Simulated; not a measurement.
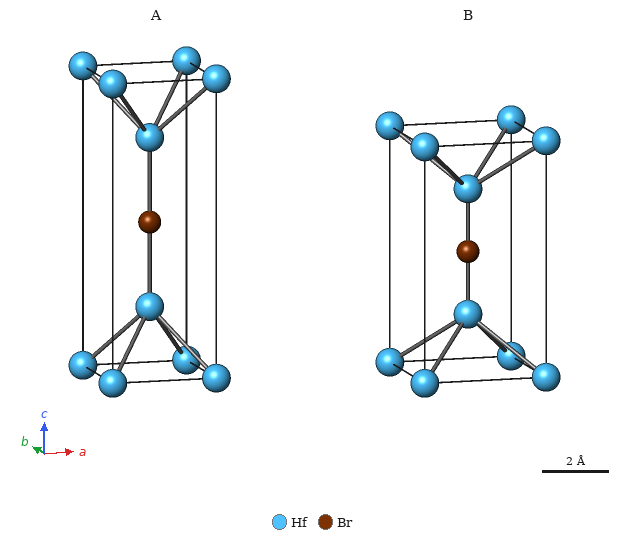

Two geometries of a crystal of Hf₃Br (a generated structure, set up in P4/mmm) (coarse preliminary run), drawn at one scale. One is the start of a relaxation, the other its converged end. The picture is a ball-and-stick view of the cell of the calculation, seen slightly off an axis.

All numbers below come from DFT PBE, scalar-relativistic, plane waves, PAW. Settings: plane-wave cutoff 420 eV; k-point mesh 4 × 4 × 4; occupations gaussian; smearing width 0.1 eV; no spin polarisation; cell and atoms relaxed; force threshold 0.04 eV/Å; at most 70 steps.

Which geometry has the lower energy?

Structure A is the relaxed one. The largest moves relative to the cell, 0.16 Å, are those of Hf atoms. Br stays in place. The volume changes by −7.6 %, with a = b 3.862 → 3.298 Å (−14.6 %), c 7.343 → 9.299 Å (+26.6 %). Among the contacts that change: Br–Hf 1.948 → 2.627 Å, Hf–Hf 3.448 → 4.044 Å, Hf–Hf 3.862 → 3.298 Å, Br–Br 3.862 → 3.298 Å. Bond angles that change, for instance: Hf–Hf–Hf 115.5° → 98.1°, Hf–Hf–Hf 73.4° → 64.6°, Hf–Hf–Br 122.3° → 130.9°. The space group stays P4/mmm (No. 123). Over 10 accepted moves (12 points after the start) the energy falls by 2627 meV per atom. Largest force component: 22 eV/Å at the start, 0.0013 eV/Å at the end. Pressure: 32.12 GPa at the start and 0.18 GPa at the end. At 2 points the geometry stayed and the basis and grid were re-selected for the new cell (energy shift of 12.7 meV per atom at most each time). Cost: 76 s on 1 thread of Intel(R) Xeon(R) Platinum 8488C (Sapphire Rapids), with other jobs on the host, peak memory 0.46 GiB.

Limits of the set-up: the k-point mesh may be coarse for a cell with partly filled bands.
